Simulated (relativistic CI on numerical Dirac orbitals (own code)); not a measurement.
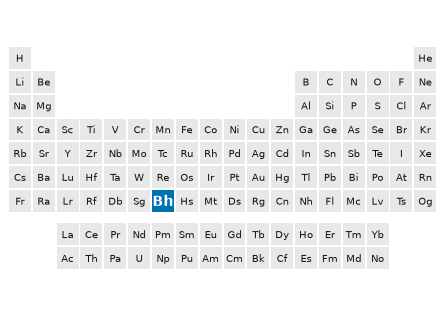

Fig. 1: The place of bohrium in the periodic table.

# Relativistic CI calculation for Bh³⁺

- system: Bh³⁺.
- method: Dirac-Coulomb-Breit CI, KLI orbitals optimised for each configuration, model QED (radiative potential, 1s self-energy scaled to tabulated hydrogen-like ionisation energies), numerical settings as typed (relativistic CI on numerical Dirac orbitals, in-house)

### What the run reported

- outcome: not converged
- hardware: 1 CPU thread, shared host

### Diagnosis

The input is odd on purpose: iterations. The run did not meet its convergence test, so its last values are not results. To bear in mind: SCF of 1s2 2s2 2p6 3s2 3p6 3d10 4s2 4p6 4d10 4f14 5s2 5p6 5d10 5f14 6s2 6p6 6d4 did not converge.

### Input
```
atom Bh  Z=107  charge=3  electrons=104
nucleus A=270  rms_radius_fm=5.9733
hamiltonian dirac-coulomb  breit=on  qed=on  c_scale=1
orbitals kli  potential=per-configuration
slater_scale 1
correlation none
mixing on
grid step=0.0125 r_max=80.9
scf mixing=0.4 start=green max_iterations=2 tolerance=2e-08 node_fill=0.05
configurations
  [Rn] 5f14 6d4
  [Rn] 5f14 6d2 7s2
  [Rn] 5f14 6d3 7p
end
```

The run was one of a batch that the task file lists, launched with:
```bash
python <driver script> task.json out
```

The program writes its results to a structured record and prints no log; tables and figures of this report are taken from that record.
